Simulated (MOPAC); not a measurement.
**Run report: Si$_{2}$H$_{4}$Cl$_{2}$O, frequency calculation (part 1 of 2)**

The run: frequency calculation of Si$_{2}$H$_{4}$Cl$_{2}$O, SMILES Cl[SiH2]O[SiH2]Cl. Method and program: MNDO, closed shell (MOPAC 23.2.5).

The geometry was optimised with MNDO.

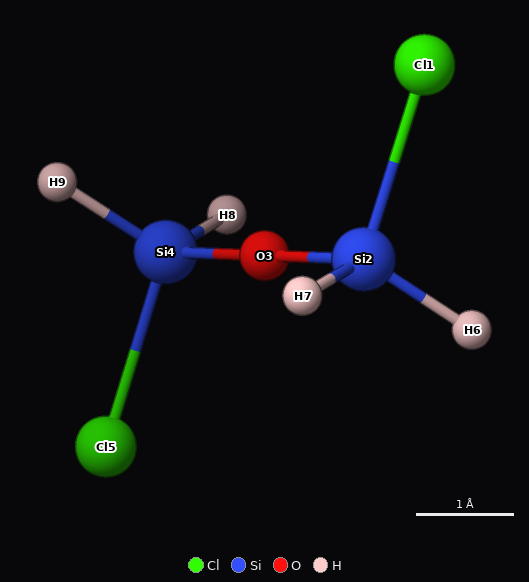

Fig. 1: The structure as given in the input (ball-and-stick view, seen at a tilt; atoms are numbered from 1 in the order of the input). Bond lengths as drawn: Cl–Si 2.13 Å, H–Si 1.37 Å and O–Si 1.61 Å.

## The input (mol.mop)
```
MNDO FORCE THERMO(298,398,100) THREADS=1 AUX(PRECISION=6)
Cl2H4OSi2 charge 0
Cl[SiH2]O[SiH2]Cl
Cl    -2.196268 +1    -0.238894 +1     2.061313 +1
Si    -0.932000 +1     1.030259 +1     0.909282 +1
O      0.186455 +1     0.060473 +1     0.280815 +1
Si     1.304272 +1    -0.909653 +1    -0.348275 +1
Cl     2.560575 +1     0.356953 +1    -1.511743 +1
H     -1.712773 +1     1.586543 +1    -0.076199 +1
H     -0.369072 +1     1.932915 +1     1.780276 +1
H      0.739664 +1    -1.817695 +1    -1.212562 +1
H      2.090740 +1    -1.459420 +1     0.636372 +1
```

Hardware: 1 thread of Arm Neoverse N1, 16 GiB of memory available, shared host.

Run as:
```bash
mopac mol.mop
```

## Output
```
MOPAC v23.2.5
MNDO CALCULATION RESULTS

 *  MNDO       - The MNDO Hamiltonian to be used
 *  FORCE      - FORCE CALCULATION SPECIFIED
 *  THREADS=1  - MULTI-THREADING NOT USED
 *  AUX        - OUTPUT AUXILIARY INFORMATION
 *  THERMO     - THERMODYNAMIC QUANTITIES TO BE CALCULATED
MNDO FORCE THERMO(298,398,100) THREADS=1 AUX(PRECISION=6)
 Cl2H4OSi2 charge 0
 Cl[SiH2]O[SiH2]Cl
   ATOM   CHEMICAL          X               Y               Z
  NUMBER   SYMBOL      (ANGSTROMS)     (ANGSTROMS)     (ANGSTROMS)

     1      Cl         -2.19626800  *  -0.23889400  *   2.06131300  *
     2      Si         -0.93200000  *   1.03025900  *   0.90928200  *
     3       O          0.18645500  *   0.06047300  *   0.28081500  *
     4      Si          1.30427200  *  -0.90965300  *  -0.34827500  *
     5      Cl          2.56057500  *   0.35695300  *  -1.51174300  *
     6       H         -1.71277300  *   1.58654300  *  -0.07619900  *
     7       H         -0.36907200  *   1.93291500  *   1.78027600  *
     8       H          0.73966400  *  -1.81769500  *  -1.21256200  *
     9       H          2.09074000  *  -1.45942000  *   0.63637200  *

          CARTESIAN COORDINATES

    NO.       ATOM           X           Y           Z

     1        Cl         -2.1963     -0.2389      2.0613
     2        Si         -0.9320      1.0303      0.9093
     3         O          0.1865      0.0605      0.2808
     4        Si          1.3043     -0.9097     -0.3483
     5        Cl          2.5606      0.3570     -1.5117
     6         H         -1.7128      1.5865     -0.0762
     7         H         -0.3691      1.9329      1.7803
     8         H          0.7397     -1.8177     -1.2126
     9         H          2.0907     -1.4594      0.6364

           Empirical Formula: H4 O Cl2 Si2  =     9 atoms

      MOLECULAR POINT GROUP   :   C2h

      RHF CALCULATION, NO. OF DOUBLY OCCUPIED LEVELS = 16

          HEAT OF FORMATION =    -204.138334 KCALS/MOLE

          CARTESIAN COORDINATE DERIVATIVES

   NUMBER  ATOM         X            Y            Z

     1      Cl     -0.002620     0.001681     0.000315
     2      Si     -0.002227    -0.001306     0.003271
     3       O      0.000052    -0.004736    -0.000718
     4      Si      0.002454    -0.002933    -0.006971
     5      Cl     -0.001000     0.001954     0.002868
     6       H      0.003967     0.004087    -0.009126
     7       H     -0.000062    -0.000157     0.003872
     8       H     -0.001238     0.004437     0.004012
     9       H      0.000673    -0.003026     0.002477

 DIPOLE           X         Y         Z       TOTAL
 POINT-CHG.    -0.000    -0.001    -0.023     0.023
 HYBRID         0.000    -0.000     0.000     0.000
 SUM           -0.000    -0.001    -0.023     0.023

          GRADIENT NORM =   0.01761

          MOLECULAR WEIGHT =  147.11

          ROTATIONAL CONSTANTS IN CM(-1)

          A =    0.21756027   B =    0.02304940   C =    0.02112429

           PRINCIPAL MOMENTS OF INERTIA IN UNITS OF 10**(-40)*GRAM-CM**2

          A =      128.6667   B =     1214.4675   C =     1325.1455

          ORIENTATION OF MOLECULE IN FORCE CALCULATION

    NO.       ATOM         X         Y         Z

     1         Cl      -2.5557   -1.5509   -0.0038
     2         Si      -0.4258   -1.5509   -0.0038
     3          O       0.0001   -0.0002   -0.0038
     4         Si       0.4258    1.5507   -0.0029
     5         Cl       2.5556    1.5512    0.0113
     6          H      -0.0248   -2.1727    1.1550
     7          H      -0.0249   -2.1725   -1.1627
     8          H       0.0171    2.1739    1.1525
     9          H       0.0325    2.1707   -1.1652

    FIRST DERIVATIVES WILL BE USED IN THE CALCULATION OF SECOND DERIVATIVES

          ESTIMATED TIME TO COMPLETE CALCULATION =        0.42 SECONDS

    FOR POINT-GROUP C2h  THERE ARE   4 UNIQUE SYMMETRY FUNCTIONS.

 STEP:   1 TIME =     0.01 SECS, INTEGRAL =      0.01 TIME LEFT: 172799.98
 STEP:   2 TIME =     0.00 SECS, INTEGRAL =      0.01 TIME LEFT: 172799.98
 STEP:   3 TIME =     0.00 SECS, INTEGRAL =      0.01 TIME LEFT: 172799.98
 STEP:   4 TIME =     0.01 SECS, INTEGRAL =      0.02 TIME LEFT: 172799.98
 STEP:   5 TIME =     0.00 SECS, INTEGRAL =      0.02 TIME LEFT: 172799.98
 STEP:   6 TIME =     0.00 SECS, INTEGRAL =      0.02 TIME LEFT: 172799.98
 STEP:   7 TIME =     0.01 SECS, INTEGRAL =      0.02 TIME LEFT: 172799.97
 STEP:   8 TIME =     0.00 SECS, INTEGRAL =      0.02 TIME LEFT: 172799.97
 STEP:   9 TIME =     0.00 SECS, INTEGRAL =      0.02 TIME LEFT: 172799.97
 STEP:  10                       INTEGRAL =      0.02 TIME LEFT: 172799.97
 STEP:  11                       INTEGRAL =      0.02 TIME LEFT: 172799.97
 STEP:  12                       INTEGRAL =      0.02 TIME LEFT: 172799.97
 STEP:  13                       INTEGRAL =      0.02 TIME LEFT: 172799.97
 STEP:  14                       INTEGRAL =      0.02 TIME LEFT: 172799.97
 STEP:  15                       INTEGRAL =      0.02 TIME LEFT: 172799.97
 STEP:  16 TIME =     0.01 SECS, INTEGRAL =      0.03 TIME LEFT: 172799.96
 STEP:  17 TIME =     0.00 SECS, INTEGRAL =      0.03 TIME LEFT: 172799.96
 STEP:  18 TIME =     0.01 SECS, INTEGRAL =      0.04 TIME LEFT: 172799.95
 STEP:  19                       INTEGRAL =      0.04 TIME LEFT: 172799.95
 STEP:  20                       INTEGRAL =      0.04 TIME LEFT: 172799.95
 STEP:  21                       INTEGRAL =      0.04 TIME LEFT: 172799.95
 STEP:  22                       INTEGRAL =      0.04 TIME LEFT: 172799.95
 STEP:  23                       INTEGRAL =      0.04 TIME LEFT: 172799.95
 STEP:  24                       INTEGRAL =      0.04 TIME LEFT: 172799.95
 STEP:  25                       INTEGRAL =      0.04 TIME LEFT: 172799.95
 STEP:  26                       INTEGRAL =      0.04 TIME LEFT: 172799.95
 STEP:  27                       INTEGRAL =      0.04 TIME LEFT: 172799.95

(To convert to Hartree/Bohr^2, multiply by (10^(-21) x N x a0^2)/(4.184 x 627.51) =  0.0642)

           FORCE MATRIX IN MILLIDYNES/ANGSTROM

                 Cl  1      Si  2       O  3      Si  4      Cl  5       H  6
 ------------------------------------------------------------------------------
    Cl    1   2.706336
    Si    2   2.237263  10.560567
     O    3   0.454976   5.600565  12.348773
    Si    4   0.130574   0.924505   5.600377  10.560567
    Cl    5   0.021434   0.130770   0.455044   2.237263   2.706336
     H    6   0.204190   3.023331   0.391315   0.075266   0.015643   3.259456
     H    7   0.204187   3.022800   0.391094   0.075226   0.015618   0.194192
     H    8   0.015644   0.075214   0.390999   3.023161   0.204110   0.010327
     H    9   0.015618   0.075226   0.391156   3.022800   0.204187   0.008558

                  H  7       H  8       H  9
 ------------------------------------------
     H    7   3.259456
     H    8   0.008558   3.259456
     H    9   0.010327   0.194192   3.259456

          HEAT OF FORMATION =    -204.138334 KCALS/MOLE

          ZERO POINT ENERGY      28.006 KCAL/MOL

         NOTE: SYSTEM IS NOT A GROUND STATE, THEREFORE ZERO POINT
         ENERGY IS NOT MEANINGFULL. ZERO POINT ENERGY PRINTED
         DOES NOT INCLUDE THE  1 IMAGINARY FREQUENCIES

           NORMAL COORDINATE ANALYSIS (Total motion = 1 Angstrom)

   Root No.       1         2         3         4         5         6         7         8

                 1 Au      1 Bu      1 Ag      2 Au      2 Bu      2 Ag      3 Bu      1 Bg

                 -10.3      54.8     136.1     144.7     352.0     507.3     530.2     599.9

           1   -0.0003   -0.0104   -0.1106    0.0000   -0.0520    0.1103   -0.0852   -0.0000
           2    0.0001    0.0964   -0.1259   -0.0000   -0.0384   -0.0039    0.0054    0.0000
           3    0.0864    0.0000   -0.0003   -0.0008   -0.0000    0.0004   -0.0000    0.0082
           4    0.0003   -0.0081   -0.1053    0.0001   -0.0081   -0.1174    0.1055    0.0001
           5   -0.0000   -0.0824    0.0212   -0.0000    0.0557    0.0682   -0.0123   -0.0000
           6   -0.0755   -0.0005   -0.0004   -0.0314   -0.0000   -0.0004    0.0001   -0.0247
           7    0.0003    0.0886   -0.0000   -0.0005    0.2877    0.0000   -0.0297   -0.0000
           8   -0.0001   -0.1097   -0.0000    0.0001   -0.0302   -0.0000    0.0182   -0.0000
           9   -0.0888    0.0004    0.0000    0.1447    0.0010   -0.0000   -0.0001    0.0000
          10    0.0003   -0.0081    0.1053    0.0001   -0.0081    0.1174    0.1055   -0.0001
          11   -0.0000   -0.0824   -0.0212   -0.0000    0.0557   -0.0682   -0.0123    0.0000
          12   -0.0756    0.0006    0.0004   -0.0314   -0.0001    0.0004    0.0007    0.0247
          13   -0.0003   -0.0104    0.1106   -0.0000   -0.0520   -0.1103   -0.0852    0.0000
          14    0.0001    0.0964    0.1259    0.0000   -0.0384    0.0039    0.0054   -0.0000
          15    0.0864   -0.0002    0.0003   -0.0008   -0.0003   -0.0004   -0.0006   -0.0082
          16    0.0896   -0.0550   -0.1100    0.0278   -0.1143   -0.1105    0.1455   -0.1943
          17   -0.0161   -0.1124    0.0234   -0.1519    0.0189    0.0624    0.0051    0.0884
          18   -0.1151   -0.0009    0.0040   -0.1236    0.0178    0.0036   -0.0092    0.0947
          19   -0.0889   -0.0558   -0.1099   -0.0270   -0.1143   -0.1104    0.1448    0.1937
          20    0.0160   -0.1113    0.0234    0.1517    0.0189    0.0624    0.0057   -0.0883
          21   -0.1157   -0.0013   -0.0048   -0.1239   -0.0186   -0.0044    0.0090    0.0961
          22   -0.0889   -0.0550    0.1099   -0.0270   -0.1141    0.1104    0.1454   -0.1937
          23    0.0160   -0.1124   -0.0234    0.1517    0.0189   -0.0624    0.0051    0.0883
          24   -0.1158    0.0007    0.0048   -0.1239   -0.0186    0.0044    0.0102   -0.0961
          25    0.0897   -0.0558    0.1100    0.0278   -0.1144    0.1105    0.1448    0.1943
          26   -0.0161   -0.1113   -0.0234   -0.1519    0.0189   -0.0624    0.0057   -0.0884
          27   -0.1152    0.0010   -0.0040   -0.1236    0.0178   -0.0036   -0.0081   -0.0947

   Root No.       9        10        11        12        13        14        15        16

                 3 Au      3 Ag      2 Bg      4 Au      4 Ag      4 Bu      5 Bu      5 Ag

                 621.2     642.6     731.2     798.9     893.7     924.9     939.0     972.2

           1    0.0000   -0.0168    0.0000   -0.0000    0.0010   -0.0005   -0.0000    0.0008
           2   -0.0000   -0.0005   -0.0000    0.0000   -0.0016    0.0009    0.0011    0.0017
           3   -0.0083   -0.0001   -0.0018    0.0004    0.0000    0.0000    0.0000    0.0000
           4   -0.0001    0.0399    0.0000    0.0001    0.0190   -0.0212    0.0004   -0.0078
           5    0.0000    0.1017   -0.0000   -0.0000    0.0035   -0.0022   -0.0141   -0.0246
           6    0.0203    0.0001   -0.0132   -0.0193    0.0001   -0.0001    0.0000   -0.0000
           7    0.0001    0.0000   -0.0000   -0.0002    0.0000    0.0210    0.0026    0.0000
           8   -0.0000    0.0000    0.0000    0.0000   -0.0000   -0.0079   -0.0074   -0.0000
           9   -0.0164   -0.0000   -0.0000    0.0492    0.0000    0.0001    0.0000    0.0000
          10   -0.0001   -0.0399   -0.0000    0.0001   -0.0190   -0.0212    0.0004    0.0078
          11    0.0000   -0.1017    0.0000   -0.0000   -0.0035   -0.0022   -0.0141    0.0246
          12    0.0203   -0.0001    0.0132   -0.0193   -0.0001   -0.0001    0.0000    0.0000
          13    0.0000    0.0168   -0.0000    0.0000   -0.0010   -0.0005   -0.0000   -0.0008
          14   -0.0000    0.0005    0.0000   -0.0000    0.0016    0.0009    0.0011   -0.0017
          15   -0.0083    0.0001    0.0018    0.0004   -0.0000   -0.0000   -0.0000   -0.0000
          16    0.2196    0.0844    0.1352    0.0816   -0.2242    0.2222   -0.0160    0.0366
          17   -0.0223    0.1655    0.1950    0.2019    0.0114    0.0458    0.2060    0.2058
          18   -0.0702    0.0212    0.0501    0.0668    0.0832   -0.0541    0.1230    0.1100
          19   -0.2191    0.0846   -0.1356   -0.0821   -0.2237    0.2218   -0.0152    0.0373
          20    0.0223    0.1654   -0.1949   -0.2019    0.0113    0.0459    0.2058    0.2056
          21   -0.0717   -0.0209    0.0494    0.0665   -0.0847    0.0555   -0.1234   -0.1100
          22   -0.2191   -0.0846    0.1356   -0.0821    0.2237    0.2218   -0.0151   -0.0373
          23    0.0223   -0.1654    0.1949   -0.2019   -0.0113    0.0458    0.2058   -0.2056
          24   -0.0717    0.0209   -0.0494    0.0666    0.0847    0.0556   -0.1234    0.1100
          25    0.2196   -0.0844   -0.1352    0.0816    0.2242    0.2221   -0.0160   -0.0366
          26   -0.0223   -0.1655   -0.1950    0.2019   -0.0114    0.0458    0.2060   -0.2058
          27   -0.0702   -0.0212   -0.0501    0.0668   -0.0832   -0.0541    0.1230   -0.1100

   Root No.      17        18        19        20        21

                 6 Bu      3 Bg      5 Au      7 Bu      6 Ag

                1276.3    2362.8    2364.6    2367.7    2370.8

           1   -0.0042   -0.0000    0.0000   -0.0003   -0.0003
           2   -0.0005    0.0000   -0.0000    0.0000    0.0000
           3   -0.0000    0.0001   -0.0001    0.0000   -0.0000
           4   -0.0286   -0.0000    0.0001   -0.0047   -0.0044
           5   -0.1261    0.0000   -0.0000    0.0069    0.0076
           6    0.0000    0.0140   -0.0142   -0.0001   -0.0000
           7    0.1258   -0.0000    0.0000    0.0005   -0.0000
           8    0.4595    0.0000   -0.0000    0.0037   -0.0000
           9    0.0001   -0.0000   -0.0008   -0.0000   -0.0000
          10   -0.0286    0.0000    0.0000   -0.0047    0.0044
          11   -0.1261   -0.0000   -0.0000    0.0069   -0.0076
          12   -0.0000   -0.0140   -0.0142    0.0000    0.0000
          13   -0.0042    0.0000   -0.0000   -0.0003    0.0003
          14   -0.0005   -0.0000    0.0000    0.0000   -0.0000
          15   -0.0000   -0.0001   -0.0001   -0.0000    0.0000
          16   -0.0272   -0.0711    0.0710    0.0684    0.0677
          17   -0.0577    0.1145   -0.1138   -0.1112   -0.1124
          18   -0.0065   -0.2021    0.2022    0.2070    0.2074
          19   -0.0273    0.0725   -0.0724    0.0697    0.0690
          20   -0.0577   -0.1147    0.1140   -0.1114   -0.1127
          21    0.0065   -0.2015    0.2016   -0.2065   -0.2068
          22   -0.0273   -0.0725   -0.0724    0.0697   -0.0690
          23   -0.0577    0.1147    0.1140   -0.1115    0.1127
          24    0.0064    0.2015    0.2016   -0.2064    0.2068
          25   -0.0272    0.0711    0.0710    0.0683   -0.0677
          26   -0.0577   -0.1145   -0.1138   -0.1111    0.1124
          27   -0.0066    0.2021    0.2022    0.2071   -0.2074

           MASS-WEIGHTED COORDINATE ANALYSIS (NORMAL COORDINATES)

   Root No.       1         2         3         4         5         6         7         8

                 1 Au      1 Bu      1 Ag      2 Au      2 Bu      2 Ag      3 Bu      1 Bg

                 -10.3      54.8     136.1     144.7     352.0     507.3     530.2     599.9

           1   -0.0017   -0.0519   -0.4015    0.0001   -0.2265    0.4686   -0.4526   -0.0003
           2    0.0003    0.4795   -0.4570   -0.0001   -0.1671   -0.0164    0.0285    0.0001
           3    0.4991    0.0000   -0.0011   -0.0062   -0.0000    0.0016   -0.0001    0.0961
           4    0.0013   -0.0358   -0.3402    0.0008   -0.0315   -0.4439    0.4992    0.0009
           5   -0.0002   -0.3649    0.0686   -0.0001    0.2159    0.2580   -0.0583   -0.0002
           6   -0.3881   -0.0024   -0.0012   -0.2245   -0.0001   -0.0016    0.0003   -0.2572
           7    0.0011    0.2960   -0.0000   -0.0026    0.8419    0.0000   -0.1060   -0.0000
           8   -0.0002   -0.3666   -0.0000    0.0005   -0.0885   -0.0000    0.0649   -0.0000
           9   -0.3444    0.0012    0.0000    0.7819    0.0029   -0.0000   -0.0004    0.0000
          10    0.0013   -0.0358    0.3402    0.0007   -0.0315    0.4439    0.4992   -0.0009
          11   -0.0002   -0.3649   -0.0686   -0.0001    0.2159   -0.2580   -0.0584    0.0002
          12   -0.3883    0.0026    0.0012   -0.2245   -0.0004    0.0016    0.0031    0.2572
          13   -0.0017   -0.0519    0.4015   -0.0000   -0.2265   -0.4686   -0.4526    0.0003
          14    0.0003    0.4795    0.4570    0.0001   -0.1671    0.0164    0.0285   -0.0001
          15    0.4991   -0.0009    0.0011   -0.0063   -0.0013   -0.0016   -0.0030   -0.0961
          16    0.0873   -0.0461   -0.0673    0.0377   -0.0839   -0.0791    0.1303   -0.3833
          17   -0.0157   -0.0942    0.0143   -0.2060    0.0139    0.0447    0.0045    0.1745
          18   -0.1121   -0.0008    0.0025   -0.1676    0.0131    0.0026   -0.0083    0.1868
          19   -0.0865   -0.0468   -0.0673   -0.0366   -0.0839   -0.0791    0.1297    0.3821
          20    0.0155   -0.0934    0.0143    0.2058    0.0138    0.0447    0.0051   -0.1743
          21   -0.1127   -0.0011   -0.0029   -0.1681   -0.0137   -0.0031    0.0081    0.1896
          22   -0.0866   -0.0461    0.0673   -0.0366   -0.0838    0.0791    0.1303   -0.3821
          23    0.0156   -0.0942   -0.0143    0.2058    0.0139   -0.0447    0.0045    0.1742
          24   -0.1127    0.0006    0.0029   -0.1681   -0.0137    0.0031    0.0091   -0.1896
          25    0.0873   -0.0468    0.0673    0.0377   -0.0840    0.0791    0.1298    0.3833
          26   -0.0157   -0.0934   -0.0143   -0.2060    0.0139   -0.0447    0.0051   -0.1745
          27   -0.1121    0.0009   -0.0025   -0.1676    0.0131   -0.0026   -0.0072   -0.1868

   Root No.       9        10        11        12        13        14        15        16

                 3 Au      3 Ag      2 Bg      4 Au      4 Ag      4 Bu      5 Bu      5 Ag

                 621.2     642.6     731.2     798.9     893.7     924.9     939.0     972.2
```

The MOPAC run behind this (9 atoms in its input) took 0.12 s of wall time on one thread of Arm Neoverse N1. The machine was shared with other jobs, which can slow a run.
